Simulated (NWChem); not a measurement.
## Energy and gradient calculation of CH4NO

The run: energy and gradient calculation of CH4NO, multiplicity 2. Method and program: HF/def2-SVP, UHF (NWChem 7.3.0).

The geometry comes from this level: GFN2-xTB.

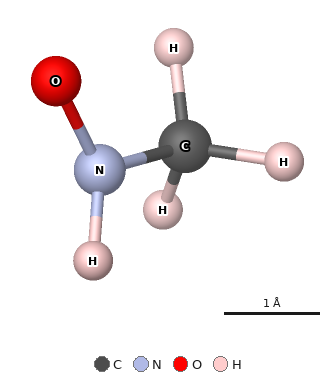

*The input geometry (ball-and-stick view, seen at a tilt).*

Bond lengths as drawn: C–H 1.09 to 1.10 Å, C–N 1.43 Å, H–N 1.02 Å and N–O 1.27 Å.

Input:
```
start input
title "CH4NO gradient"
memory 2200 mb
charge 0

geometry units angstrom noautosym nocenter noautoz
  C     0.325120    0.313760   -0.429440
  N    -0.331860   -0.473290    0.571570
  O    -1.506630   -0.939540    0.409460
  H     0.223300    1.385940   -0.226040
  H    -0.134590    0.093780   -1.391340
  H     1.386710    0.063100   -0.455700
  H     0.037950   -0.443760    1.521490
end

basis "ao basis" spherical bse
  * library def2-SVP
end

scf
  doublet
  uhf
  thresh 1e-08
  maxiter 80
  print low
end

task scf gradient
```

Run as:
```bash
nwchem input.nw > input.out
```

What the program printed:
```
Northwest Computational Chemistry Package (NWChem) 7.3.0
             --------------------------------------------------------

           Job information
           ---------------

    nwchem branch   = 7.3.0
    use scalapack   = T
    input           = input.nw
    prefix          = input.
    data base       = ./input.db
    status          = startup
    nproc           =        1

           Memory information
           ------------------

    heap     =     72089594 doubles =      550.0 Mbytes
    stack    =     72089599 doubles =      550.0 Mbytes
    global   =    144179200 doubles =     1100.0 Mbytes (distinct from heap & stack)
    total    =    288358393 doubles =     2200.0 Mbytes
    verify   = yes
    hardfail = no

           Directory information
           ---------------------

  0 permanent = .
  0 scratch   = .

                                NWChem Input Module
                                -------------------

                                  CH4NO gradient
                                  --------------

 Scaling coordinates for geometry "geometry" by  1.889725989
 (inverse scale =  0.529177249)

                             Geometry "geometry" -> ""
                             -------------------------

 Output coordinates in angstroms (scale by  1.889725989 to convert to a.u.)

  No.       Tag          Charge          X              Y              Z
 ---- ---------------- ---------- -------------- -------------- --------------
    1 C                    6.0000     0.32512000     0.31376000    -0.42944000
    2 N                    7.0000    -0.33186000    -0.47329000     0.57157000
    3 O                    8.0000    -1.50663000    -0.93954000     0.40946000
    4 H                    1.0000     0.22330000     1.38594000    -0.22604000
    5 H                    1.0000    -0.13459000     0.09378000    -1.39134000
    6 H                    1.0000     1.38671000     0.06310000    -0.45570000
    7 H                    1.0000     0.03795000    -0.44376000     1.52149000

      Atomic Mass
      -----------

      C                 12.000000
      N                 14.003070
      O                 15.994910
      H                  1.007825

 Effective nuclear repulsion energy (a.u.)      76.7944240283

            Nuclear Dipole moment (a.u.)
            ----------------------------
        X                 Y               Z
 ---------------- ---------------- ----------------
   -20.6206332956   -14.8300593324     7.8394148801

            XYZ format geometry
            -------------------
     7
 geometry
 C                     0.32512000     0.31376000    -0.42944000
 N                    -0.33186000    -0.47329000     0.57157000
 O                    -1.50663000    -0.93954000     0.40946000
 H                     0.22330000     1.38594000    -0.22604000
 H                    -0.13459000     0.09378000    -1.39134000
 H                     1.38671000     0.06310000    -0.45570000
 H                     0.03795000    -0.44376000     1.52149000

 ==============================================================================
                                internuclear distances
 ------------------------------------------------------------------------------
       center one      |      center two      | atomic units |  angstroms
 ------------------------------------------------------------------------------
    2 N                |   1 C                |     2.70772  |     1.43286
    3 O                |   2 N                |     2.40801  |     1.27427
    4 H                |   1 C                |     2.07122  |     1.09604
    5 H                |   1 C                |     2.05709  |     1.08857
    6 H                |   1 C                |     2.06187  |     1.09110
    7 H                |   2 N                |     1.92713  |     1.01979
 ------------------------------------------------------------------------------
                         number of included internuclear distances:          6
 ==============================================================================

 ==============================================================================
                                 internuclear angles
 ------------------------------------------------------------------------------
        center 1       |       center 2       |       center 3       |  degrees
 ------------------------------------------------------------------------------
    2 N                |   1 C                |   4 H                |   111.41
    2 N                |   1 C                |   5 H                |   108.22
    2 N                |   1 C                |   6 H                |   109.68
    4 H                |   1 C                |   5 H                |   108.81
    4 H                |   1 C                |   6 H                |   108.64
    5 H                |   1 C                |   6 H                |   110.07
    1 C                |   2 N                |   3 O                |   122.33
    1 C                |   2 N                |   7 H                |   117.94
    3 O                |   2 N                |   7 H                |   117.61
 ------------------------------------------------------------------------------
                            number of included internuclear angles:          9
 ==============================================================================

 Summary of "ao basis" -> "" (spherical)
 ------------------------------------------------------------------------------
       Tag                 Description            Shells   Functions and Types
 ---------------- ------------------------------  ------  ---------------------
 *                          def2-SVP                  on all atoms

                      Basis "ao basis" -> "ao basis" (spherical)
                      -----
  [basis functions not shown]

 Summary of "ao basis" -> "ao basis" (spherical)
 ------------------------------------------------------------------------------
       Tag                 Description            Shells   Functions and Types
 ---------------- ------------------------------  ------  ---------------------
 C                          def2-SVP                 6       14   3s2p1d
 N                          def2-SVP                 6       14   3s2p1d
 O                          def2-SVP                 6       14   3s2p1d
 H                          def2-SVP                 3        5   2s1p

                                 NWChem SCF Module
                                 -----------------

                                  CH4NO gradient

  ao basis        = "ao basis"
  functions       =    62
  atoms           =     7
  alpha electrons =    13
  beta  electrons =    12
  charge          =   0.00
  wavefunction    = UHF
  input vectors   = atomic
  output vectors  = ./input.movecs
  use symmetry    = F
  symmetry adapt  = F

 Forming initial guess at       0.0s

 Starting SCF solution at       0.1s

       Final UHF  results
       ------------------

         Total SCF energy =   -169.296867801711
      One electron energy =   -382.984375401454
      Two electron energy =    136.893083571462
 Nuclear repulsion energy =     76.794424028281

                       Sz =      0.5000
                 Sz(Sz+1) =      0.7500
                      S^2 =      0.7632

        Time for solution =      5.2s

                              NWChem Gradients Module
                              -----------------------

                         UHF ENERGY GRADIENTS

    atom               coordinates                        gradient
                 x          y          z           x          y          z
   1 C       0.614388   0.592920  -0.811524    0.003130  -0.005143   0.002946
   2 N      -0.627124  -0.894388   1.080111    0.018472   0.015425  -0.014175
   3 O      -2.847118  -1.775473   0.773767   -0.028967  -0.014129  -0.003325
   4 H       0.421976   2.619047  -0.427154   -0.000519   0.001090   0.001846
   5 H      -0.254338   0.177219  -2.629251   -0.001853   0.000476  -0.000589
   6 H       2.620502   0.119242  -0.861148    0.000601  -0.000160   0.001487
   7 H       0.071715  -0.838585   2.875199    0.009136   0.002439   0.011809

 Task  times  cpu:        6.1s     wall:        6.1s
 Total times  cpu:        6.2s     wall:        6.2s
```

Summary:

- outcome: converged
- total energy: −169.296868 hartree
- basis functions: 62
- largest force: 1.666 eV/Å
- ⟨S²⟩: 0.763
- hardware: 1 thread of AMD EPYC (Zen 4), 16 GiB of memory available, shared host
- wall time: 6.9 s
- peak memory: 0.1 GiB
